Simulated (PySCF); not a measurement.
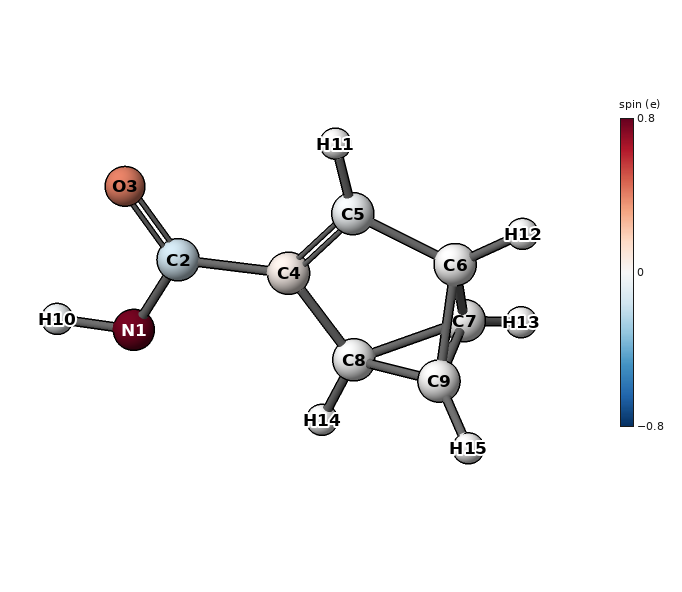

Atoms are coloured by their Mulliken spin populations. Charge 0, doublet. The geometry was computed by an optimisation with GFN2-xTB. No frequency run is at hand to confirm it as a minimum. Properties computed with UKS B3LYP, pcH-1 on C H N O, non-relativistic (PySCF 2.14.0).

Give the Mulliken spin populations atom by atom.

```csv
atom,value (e)
N1,0.76
C2,−0.16
O3,0.40
C4,0.05
C5,−0.03
C6,0.01
C7,0.00
C8,0.00
C9,0.00
H10,−0.03
H11,0.00
H12,0.00
H13,0.00
H14,0.00
H15,0.00
```

The run warned: orbitally degenerate or nearly so: second-order g, spin-orbit hyperfine and D do not apply.

Mulliken values depend strongly on the basis set.

The PySCF run behind this (15 atoms in its input) took 1.7 min on one thread of Arm Neoverse V2, with a peak memory of 1.1 GiB. The host was shared with other jobs.
